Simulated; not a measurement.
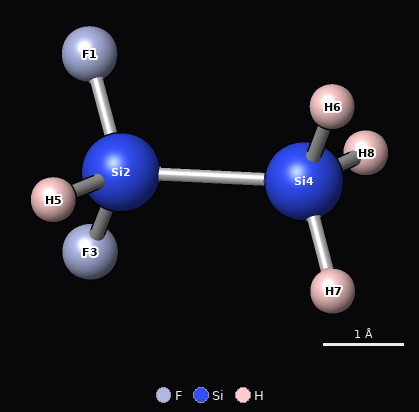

Figure 1. The structure (ball-and-stick view, seen at a tilt; atoms are numbered from 1 in the order of the input).

Si₂H₄F₂: frequency calculation

Si₂H₄F₂, computed with B3LYP/6-31G*, RKS.

The geometry was optimised with B3LYP/6-31G*. Figures and captions count atoms from 1; the log counts them from 0 in places.

### The input
```yaml
crystal:
  periodic: [false, false, false]
  atoms:
    - symbol: F
      position_ang: [0.981115, -1.056366, 1.749554]
    - symbol: Si
      position_ang: [1.065481, -0.327825, 0.315989]
    - symbol: F
      position_ang: [1.635802, -1.406518, -0.734797]
    - symbol: Si
      position_ang: [-1.070662, 0.370557, -0.345376]
    - symbol: H
      position_ang: [2.065381, 0.765462, 0.425395]
    - symbol: H
      position_ang: [-1.595929, 1.353941, 0.640319]
    - symbol: H
      position_ang: [-0.984945, 1.027351, -1.677974]
    - symbol: H
      position_ang: [-2.004142, -0.783602, -0.428810]
basis:
  gaussian: {orbitals: "6-31G*"}
phonons: {temperatures: {t_min: 298.15, t_max: 298.15, t_step: 1}}
hamiltonian: {xc: {name: B3LYP}}
```

Command:
```bash
dft run job.yaml --threads 1 --pin off --max-ram 3480MiB --events-out events.jsonl --progress --plain --runs-dir runs
```

### Log
```
Functional definition: B3LYP
  name "B3LYP"
  parameter a0 = 0.2
  parameter ax = 0.72
  parameter ac = 0.81
  exchange = (1 - a0 - ax)*slater_x + ax*b88_x + a0*exact_x
  correlation = (1 - ac)*vwn_rpa_c + ac*lyp_c
753 factors; integrals over basis functions are off by at most 6.7e-4 eV
mean field evaluation 1: about -21254.7969 eV, gradient 4.0e1 eV
mean field evaluation 2: about -21251.3226 eV, gradient 6.4e1 eV
mean field evaluation 4: about -21257.1842 eV, gradient 6.7e-1 eV
mean field evaluation 8: about -21257.2021 eV, gradient 7.3e-3 eV
mean field -21257.20206794 eV, -781.1877673477 hartree, gradient 2.3e-5 eV, S^2 0.000000; 0 other end points of the search recorded, 0 dependent functions left out
the calculation of the forces begins
reference -21257.20231731 eV, -781.1877765118 hartree; 25, 25 occupied and 51, 51 virtual orbitals, 753 factors
these checks for a lower state are left out or cut short: stability, starts, cluster_reference, orbital_swaps, neighbouring_geometries, increment
753 factors; integrals over basis functions are off by at most 6.7e-4 eV
mean field evaluation 16: about -21257.2020 eV, gradient 6.7e-2 eV
mean field -21257.20206182 eV, -781.1877671227 hartree, gradient 2.6e-6 eV, S^2 0.000000; 0 other end points of the search recorded, 0 dependent functions left out
[... from here on the field's lines of each further geometry are left out, up to the last ...]
the calculation of the forces begins
reference -21257.20231115 eV, -781.1877762855 hartree; 25, 25 occupied and 51, 51 virtual orbitals, 753 factors
these checks for a lower state are left out or cut short: stability, starts, cluster_reference, orbital_swaps, neighbouring_geometries, increment
753 factors; integrals over basis functions are off by at most 6.7e-4 eV
mean field -21257.20206239 eV, -781.1877671439 hartree, gradient 2.4e-6 eV, S^2 0.000000; 0 other end points of the search recorded, 0 dependent functions left out
the calculation of the forces begins
reference -21257.20231176 eV, -781.1877763081 hartree; 25, 25 occupied and 51, 51 virtual orbitals, 753 factors
Total energy: -21257.20231731 eV, -781.1877765118 hartree
Atom 0 at     0.981115    -1.056366     1.749554 Å, force     0.000534    -0.000071     0.000165 eV/Å
Atom 1 at     1.065481    -0.327825     0.315989 Å, force    -0.000791    -0.000251    -0.000167 eV/Å
Atom 2 at     1.635802    -1.406518    -0.734797 Å, force     0.000559    -0.000092     0.000121 eV/Å
Atom 3 at    -1.070662     0.370557    -0.345376 Å, force    -0.000296    -0.000650     0.000017 eV/Å
Atom 4 at     2.065381     0.765462     0.425395 Å, force    -0.000039     0.000287    -0.000043 eV/Å
Atom 5 at    -1.595929     1.353941     0.640319 Å, force     0.000325     0.000240    -0.000355 eV/Å
Atom 6 at    -0.984945     1.027351    -1.677974 Å, force     0.000145     0.000352     0.000386 eV/Å
Atom 7 at    -2.004142    -0.783602    -0.428810 Å, force    -0.000436     0.000185    -0.000124 eV/Å
Dipole moment:    -0.129880     0.292569    -0.075461 e Å
Vibrations: 103.83 141.71 201.33 313.40 425.11 525.22 550.43 830.14 850.26 855.22 930.99 931.69 940.17 975.14 2241.17 2255.50 2259.80 2270.71 cm⁻¹, zero-point energy 1.091174 eV
```

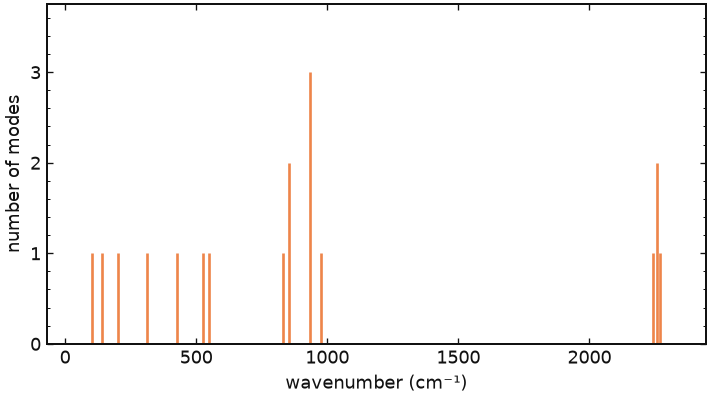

Figure 2. Harmonic vibrational wavenumbers from the force constants; neighbouring modes closer than 10 cm⁻¹ are counted in one stick. 18 modes from 104 to 2271 cm⁻¹, none imaginary.

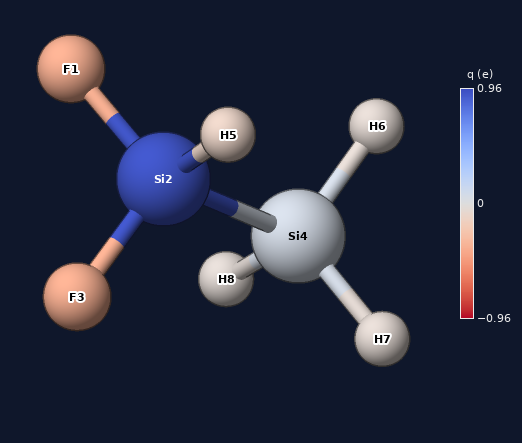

Figure 3. Mulliken charges, as the colour of each atom (ball-and-stick view, seen at a tilt; atoms are numbered from 1 in the order of the input; Mulliken charges depend strongly on the basis). By element: F −0.37, Si +0.07 to +0.91 and H −0.11 to −0.04 e.

### Key numbers

```json
{"quantity": "outcome", "value": "converged"}
{"quantity": "total energy", "value": "−781.187777 hartree"}
{"quantity": "basis functions", "value": "76"}
{"quantity": "largest force", "value": "0.001 eV/Å"}
{"quantity": "zero-point energy", "value": "0.040100 hartree"}
{"quantity": "dipole moment", "value": "1.58 D"}
{"quantity": "wavenumbers, lowest and highest", "value": "104 and 2271 cm⁻¹"}
{"quantity": "hardware", "value": "1 thread of Arm Neoverse V1, 24 GiB of memory available, shared host"}
{"quantity": "wall time", "value": "100 s"}
{"quantity": "peak memory", "value": "0.14 GiB"}
```
